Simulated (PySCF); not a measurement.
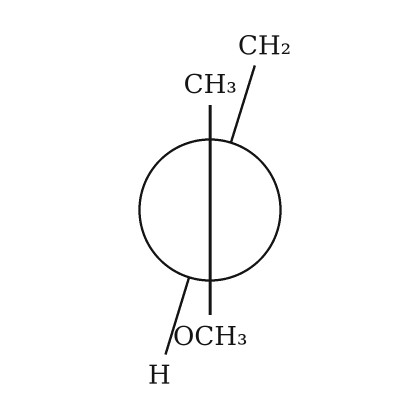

A Newman projection along the B–C bond, boron in front; angles are drawn as computed, but eclipsed bonds slightly apart. Computed geometry: GFN2-xTB optimisation. No frequency run is at hand to confirm it as a minimum.

Which molecule is it?

Answer. C4H9BO, C=CB(C)OC

What is the torsion angle from the front OCH3 to the back CH2? The sign is positive where the front bond must turn clockwise to cover the back bond.

Answer. −176°, antiperiplanar (anti).

Run time: the B3LYP/pcJ-1 indirect spin-spin coupling run behind this took 43 s of wall time on one thread of Arm Neoverse V2. Shared host.
